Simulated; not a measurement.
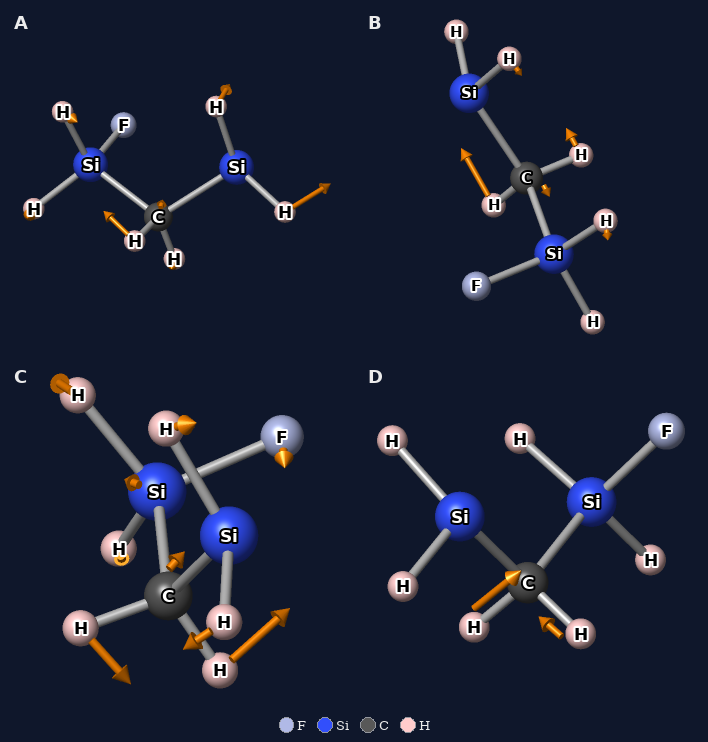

4 normal modes of one molecule or complex, as arrows. The species is neutral and a spin doublet. Harmonic vibrations computed with UKS PBE0-D4/def2-TZVP at a stationary point of the same level.

Question: Match the panels to the wavenumbers 273 cm⁻¹, 690 cm⁻¹, 1070 cm⁻¹, 3030 cm⁻¹.

Answer: A: 690 cm⁻¹, angle bending
B: 1070 cm⁻¹
C: 273 cm⁻¹, angle bending
D: 3030 cm⁻¹, in-phase stretching of 2 C–H bonds

Run time: the PBE0-D4/def2-TZVP vibrational analysis behind this (10 atoms in its input) took 2 min on 4 threads of Arm Neoverse V2. The host was shared, and the program was a development build.
